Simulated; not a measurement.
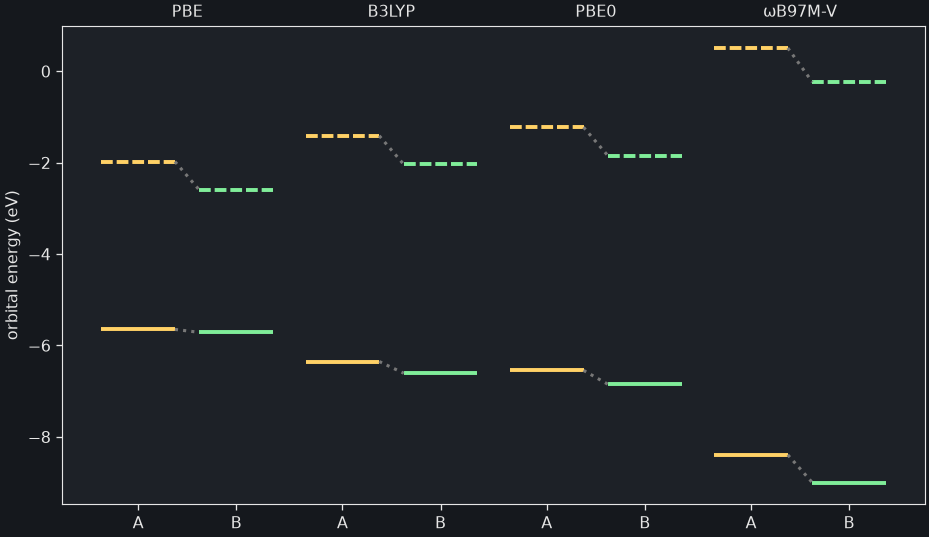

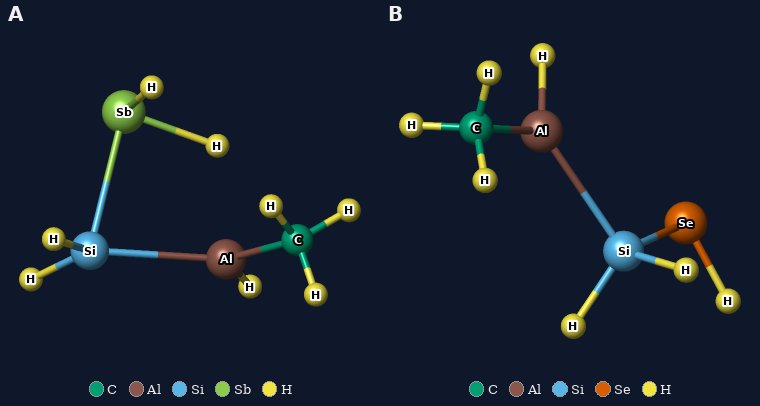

One change: A, CH₈AlSbSi (SMILES [CH3][AlH][SiH2][SbH2]), becomes B, CH₇AlSeSi (SMILES [CH3][AlH][SiH2][SeH]). SbH₂ on Si is replaced by SeH. HOMO (solid) and LUMO (dashed) computed in def2-TZVPP at PBE0-D4/def2-TZVP geometries, both minima by their frequencies, gas phase. Empty levels above zero depend strongly on the basis.

What does the change do to HOMO and LUMO?

PBE: the HOMO falls by 0.06 eV, the LUMO falls by 0.63 eV, and the separation goes from 3.67 to 3.11 eV. B3LYP: the HOMO falls by 0.26 eV, the LUMO falls by 0.63 eV, and the separation goes from 4.94 to 4.57 eV. PBE0: the HOMO falls by 0.31 eV, the LUMO falls by 0.63 eV, and the separation goes from 5.32 to 5.00 eV. ωB97M-V: the HOMO falls by 0.61 eV, the LUMO falls by 0.74 eV, and the separation goes from 8.90 to 8.77 eV.

Do the functionals agree on the effect?

They agree on the direction for both levels; the HOMO shift lies between −0.61 and −0.06 eV and the LUMO shift between −0.74 and −0.63 eV, while the separations themselves differ by up to 5.7 eV between functionals.

Known limits of this run: core potentials past krypton; spin-orbit coupling is left out, and with Sb it can shift these values; one conformer of each flexible molecule.
